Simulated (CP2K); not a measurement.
# [CF3]− (SMILES F[C-](F)F) at PM6

What is the vertical ionisation energy of [CF3]− at PM6? 

The calculation is run with CP2K 2026.2.

## Step 1: Starting point

The species is [CF3]− (4 atoms), meant as a singlet with charge -1. SMILES: `F[C-](F)F`. Geometry: relaxed at PBE0-D4/def2-TZVPD.

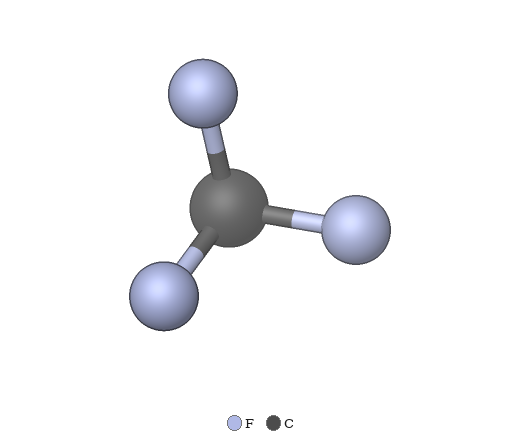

The structure, seen from a chosen angle (fluorine light blue, carbon dark grey).

## Step 2: A single-point energy at PM6

File molecule.pdb:

```
HETATM    1 F    MOL A   1      -1.222   0.039   0.332  1.00  0.00           F
HETATM    2 C    MOL A   1      -0.067  -0.100  -0.482  1.00  0.00           C
HETATM    3 F    MOL A   1       0.670  -1.034   0.294  1.00  0.00           F
HETATM    4 F    MOL A   1       0.619   1.096  -0.144  1.00  0.00           F
END
```

File mol.inp:

```
&GLOBAL
  PROJECT mol
  RUN_TYPE ENERGY
  PRINT_LEVEL MEDIUM
&END GLOBAL
&FORCE_EVAL
  METHOD Quickstep
  &DFT
    CHARGE -1
    &QS
      METHOD PM6
      EPS_DEFAULT 1.0E-10
      &SE
        &COULOMB
          CUTOFF [angstrom] 50
          RC_RANGE [angstrom] 0
        &END COULOMB
        &EXCHANGE
          CUTOFF [angstrom] 50
          RC_RANGE [angstrom] 0
        &END EXCHANGE
      &END SE
    &END QS
    &POISSON
      PERIODIC NONE
      POISSON_SOLVER ANALYTIC
    &END POISSON
    &SCF
      SCF_GUESS ATOMIC
      EPS_SCF 1.0E-06
      MAX_SCF 100
      &DIAGONALIZATION
        ALGORITHM STANDARD
      &END DIAGONALIZATION
      &MIXING
        METHOD DIRECT_P_MIXING
        ALPHA 0.4
      &END MIXING
    &END SCF
    &PRINT
      &MOMENTS
        PERIODIC F
        REFERENCE COM
        MAX_MOMENT 1
      &END MOMENTS
      &MO ON
        ENERGIES T
        OCCUPATION_NUMBERS T
        NDIGITS 6
        &EACH
          QS_SCF 0
        &END EACH
        ADD_LAST NUMERIC
      &END MO
      &HIRSHFELD OFF
      &END HIRSHFELD
    &END PRINT
  &END DFT
  &SUBSYS
    &CELL
      ABC 13.9 14.1 12.8
      PERIODIC NONE
    &END CELL
    &TOPOLOGY
      COORD_FILE_NAME molecule.pdb
      COORD_FILE_FORMAT PDB
      CONN_FILE_FORMAT OFF
      &CENTER_COORDINATES
      &END CENTER_COORDINATES
    &END TOPOLOGY
  &END SUBSYS
&END FORCE_EVAL
```

Run with:

```
$ OMP_NUM_THREADS=1 cp2k.psmp -i mol.inp > mol.out 2>&1
```

Log:

```text
CP2K| version string:                                       CP2K version 2026.2
 CP2K| Input file name                                                   mol.inp

 GLOBAL| Basis set file name                                           BASIS_SET
 GLOBAL| Potential file name                                           POTENTIAL
 GLOBAL| Coordinate file name                                       molecule.pdb
 GLOBAL| Method name                                                        CP2K
 GLOBAL| Project name                                                        mol
 GLOBAL| Run type                                                         ENERGY
 GLOBAL| FFT library                                                       FFTW3
 GLOBAL| Diagonalization library                                       ScaLAPACK
 GLOBAL| Global print level                                               MEDIUM
 GLOBAL| Total number of message passing processes                             1
 GLOBAL| Number of threads for this process                                    1
 GLOBAL| CPU model name                                            AMD EPYC 7571

 CELL| Volume [angstrom^3]:                                          2508.672000
 CELL| Vector a [angstrom]:      13.900     0.000     0.000   |a| =    13.900000
 CELL| Vector b [angstrom]:       0.000    14.100     0.000   |b| =    14.100000
 CELL| Vector c [angstrom]:       0.000     0.000    12.800   |c| =    12.800000
 CELL| Angle (b,c), alpha [degree]:                                    90.000000
 CELL| Angle (a,c), beta  [degree]:                                    90.000000
 CELL| Angle (a,b), gamma [degree]:                                    90.000000
 CELL| Numerically orthorhombic:                                             YES
 CELL| Periodicity                                                          NONE

                                   2008 - 2015

 SEMIEMPIRICAL|                             Coulomb Integral cutoff/taper values
 SEMIEMPIRICAL| Cutoff [a.u.]                                             94.486
 SEMIEMPIRICAL| Taper  [a.u.]                                             94.486
 SEMIEMPIRICAL| Range  [a.u.]                                              0.000

 SEMIEMPIRICAL|                            Exchange Integral cutoff/taper values
 SEMIEMPIRICAL| Cutoff [a.u.]                                             94.486
 SEMIEMPIRICAL| Taper  [a.u.]                                             94.486
 SEMIEMPIRICAL| Range  [a.u.]                                              0.000

 ATOMIC KIND INFORMATION

  1. Atomic kind: F                                     Number of atoms:       3

     Orbital Basis Set                                           Fluorine_STO-6G

       Number of orbital shell sets:                                           2
       Number of orbital shells:                                               2
       Number of primitive Cartesian functions:                               12
       Number of Cartesian basis functions:                                    4
       Number of spherical basis functions:                                    4
       Norm type:                                                              2

     AE Potential information for                                       Fluorine
       Gaussian exponent of the core charge distribution:               3.858025
       Electronic configuration (s p d ...):                       2   5   0   0

  2. Atomic kind: C                                     Number of atoms:       1

     Orbital Basis Set                                             Carbon_STO-6G

       Number of orbital shell sets:                                           2
       Number of orbital shells:                                               2
       Number of primitive Cartesian functions:                               12
       Number of Cartesian basis functions:                                    4
       Number of spherical basis functions:                                    4
       Norm type:                                                              2

     AE Potential information for                                         Carbon
       Gaussian exponent of the core charge distribution:               3.373250
       Electronic configuration (s p d ...):                       2   2   0   0

 MOLECULE KIND INFORMATION

 All atoms are their own molecule, skipping detailed information

 TOTAL NUMBERS AND MAXIMUM NUMBERS

  Total number of            - Atomic kinds:                                   2
                             - Atoms:                                          4
                             - Shell sets:                                     8
                             - Shells:                                         8
                             - Primitive Cartesian functions:                 48
                             - Cartesian basis functions:                     16
                             - Spherical basis functions:                     16

  Maximum angular momentum of the orbital basis functions:                     1

 MODULE QUICKSTEP: ATOMIC COORDINATES IN ANGSTROM

   Atom Kind Element         X             Y             Z       Z(eff)     Mass
      1    1 F     9      6.004000      7.058000      6.807000   7.0000  18.9984
      2    2 C     6      7.159000      6.919000      5.993000   4.0000  12.0107
      3    1 F     9      7.896000      5.985000      6.769000   7.0000  18.9984
      4    1 F     9      7.845000      8.115000      6.331000   7.0000  18.9984

 SCF PARAMETERS         Density guess:                                    ATOMIC
                        --------------------------------------------------------
                        max_scf:                                             100
                        max_scf_history:                                       0
                        max_diis:                                              4
                        --------------------------------------------------------
                        eps_scf:                                        1.00E-06
                        eps_scf_history:                                0.00E+00
                        eps_diis:                                       1.00E-01
                        eps_eigval:                                     1.00E-05
                        --------------------------------------------------------
                        level_shift [a.u.]:                             0.000000
                        --------------------------------------------------------
                        Mixing method:                           DIRECT_P_MIXING
                        --------------------------------------------------------
                        No outer SCF

 PW_GRID| Information for grid number                                          1
 PW_GRID| Cutoff [a.u.]                                                      1.0
 PW_GRID| spherical cutoff:                                                   NO
 PW_GRID|   Bounds   1             -6       5                Points:          12
 PW_GRID|   Bounds   2             -6       5                Points:          12
 PW_GRID|   Bounds   3             -6       5                Points:          12
 PW_GRID| Volume element (a.u.^3)   9.797         Volume (a.u.^3)     16929.3580
 PW_GRID| Grid span                                                    FULLSPACE

 POISSON| Solver                                                        ANALYTIC
 POISSON| Periodicity                                                       NONE

 Extrapolation method: initial_guess

 Number of electrons:                                                         26
 Number of occupied orbitals:                                                 13
 Number of molecular orbitals:                                                13

 Number of orbital functions:                                                 16
 Number of independent orbital functions:                                     16

 SCF WAVEFUNCTION OPTIMIZATION

  Step     Update method      Time    Convergence         Total energy    Change
  ------------------------------------------------------------------------------
     1 P_Mix/Diag. 0.40E+00    0.0     0.77140641       -53.9255706588 -5.39E+01
     2 P_Mix/Diag. 0.40E+00    0.0     0.43741772       -54.8092860071 -8.84E-01
     3 P_Mix/Diag. 0.40E+00    0.0     0.26132835       -55.4257565044 -6.16E-01
     4 P_Mix/Diag. 0.40E+00    0.0     0.15439474       -55.8304862349 -4.05E-01
     5 P_Mix/Diag. 0.40E+00    0.0     0.08945048       -56.0878882156 -2.57E-01
     6 DIIS/Diag.  0.10E-01    0.0     0.14342239       -56.2487324779 -1.61E-01
     7 P_Mix/Diag. 0.40E+00    0.0     0.00640182       -56.5070614377 -2.58E-01
     8 DIIS/Diag.  0.48E-03    0.0     0.00927395       -56.5070964397 -3.50E-05
     9 DIIS/Diag.  0.69E-03    0.0     0.00126598       -56.5071755680 -7.91E-05
    10 DIIS/Diag.  0.55E-03    0.0     0.00057395       -56.5071764513 -8.83E-07
    11 DIIS/Diag.  0.53E-03    0.0     0.02712659       -56.5071769503 -4.99E-07
    12 DIIS/Diag.  0.46E-02    0.0     0.03087012       -56.5069346769  2.42E-04
    13 DIIS/Diag.  0.18E-04    0.0     0.00003983       -56.5071805609 -2.46E-04
    14 DIIS/Diag.  0.91E-05    0.0     0.00003364       -56.5071805638 -2.90E-09
    15 DIIS/Diag.  0.38E-05    0.0     0.00001195       -56.5071805643 -4.92E-10
    16 DIIS/Diag.  0.98E-06    0.0     0.00000221       -56.5071805644 -4.72E-11
    17 DIIS/Diag.  0.45E-07    0.0     0.00000027       -56.5071805644 -5.60E-12

  *** SCF run converged in    17 steps ***

  Core-core repulsion energy [eV]:                           1544.31911975833327
  Core Hamiltonian energy [eV]:                             -2650.93775055269134
  Two-electron integral energy [eV]:                         -862.03990038863355
  Electronic energy [eV]:                                   -3081.95770074700795

  Total energy [eV]:                                        -1537.63858098867468

  Atomic reference energy [eV]:                              1529.54226677888187
  Heat of formation [kcal/mol]:                              -186.70545588965035

 MO| EIGENVALUES AND OCCUPATION NUMBERS
 MO|
 MO|  Index      Eigenvalue [a.u.]        Eigenvalue [eV]             Occupation
 MO|      1              -1.226482             -33.374262               2.000000
 MO|      2              -1.218948             -33.169255               2.000000
 MO|      3              -1.218674             -33.161801               2.000000
 MO|      4              -0.557722             -15.176384               2.000000
 MO|      5              -0.399889             -10.881543               2.000000
 MO|      6              -0.399845             -10.880324               2.000000
 MO|      7              -0.374813             -10.199171               2.000000
 MO|      8              -0.340180              -9.256764               2.000000
 MO|      9              -0.340087              -9.254235               2.000000
 MO|     10              -0.330860              -9.003163               2.000000
 MO|     11              -0.303073              -8.247045               2.000000
 MO|     12              -0.302957              -8.243881               2.000000
 MO|     13              -0.162563              -4.423561               2.000000
 MO| Sum:                                                              26.000000
 MO| E(Fermi):           -0.162563 a.u.         -4.423561 eV

 POPULATION ANALYSIS

  # Atom   Element   Kind        Atomic population                    Net charge
       1      F         1                 7.457589                     -0.457589
       3      F         1                 7.458020                     -0.458020
       4      F         1                 7.457413                     -0.457413
       2      C         2                 3.626978                      0.373022
 # Total charge                          26.000000                     -1.000000

 SE_DIPOLE| Dipole type                                             non-periodic
 SE_DIPOLE| Moment [a.u.]          -0.00877505      -0.01600819      -0.06724340
 SE_DIPOLE| Moment [Debye]         -0.02230396      -0.04068877      -0.17091565
 SE_DIPOLE| Derivative [a.u.]       0.00000000       0.00000000       0.00000000

 ENERGY| Total FORCE_EVAL ( QS ) energy [hartree]            -56.507180564365044

 MEMORY| Estimated peak process memory [MiB]                                 185

 -------------------------------------------------------------------------------
 ----                             MULTIGRID INFO                            ----
 -------------------------------------------------------------------------------
 total grid count     :           600              cutoff [a.u.]            1.00

 -------------------------------------------------------------------------------
 -                                                                             -
 -                                T I M I N G                                  -
 -                                                                             -
 -------------------------------------------------------------------------------
 SUBROUTINE                       CALLS  ASD         SELF TIME        TOTAL TIME
                                MAXIMUM       AVERAGE  MAXIMUM  AVERAGE  MAXIMUM
 CP2K                                 1  1.0    0.007    0.007    0.066    0.066
 qs_energies                          1  2.0    0.000    0.000    0.048    0.048
 scf_env_do_scf                       1  3.0    0.000    0.000    0.045    0.045
 scf_env_do_scf_inner_loop           17  4.0    0.002    0.002    0.045    0.045
 qs_scf_new_mos                      17  5.0    0.000    0.000    0.032    0.032
 calculate_dm_sparse                 17  6.0    0.000    0.000    0.016    0.016
 cp_dbcsr_plus_fm_fm_t               17  7.0    0.000    0.000    0.016    0.016
 dbcsr_multiply_generic              17  8.0    0.001    0.001    0.013    0.013
 qs_ks_update_qs_env                 17  5.0    0.000    0.000    0.009    0.009
 rebuild_ks_matrix                   17  6.0    0.000    0.000    0.008    0.008
 build_se_fock_matrix                17  7.0    0.000    0.000    0.008    0.008
 qs_init_subsys                       1  2.0    0.001    0.001    0.007    0.007
 build_fock_matrix_coulomb           17  8.0    0.001    0.001    0.006    0.006
 eigensolver_simple                  17  6.0    0.001    0.001    0.006    0.006
 make_m2s                            34  9.0    0.000    0.000    0.006    0.006
 -------------------------------------------------------------------------------

 -------------------------------------------------------------------------------
```

It took 1.5 s on 1 thread of AMD EPYC, shared host; peak memory 0.21 GiB.

(Part 1 of 2 ends here.)
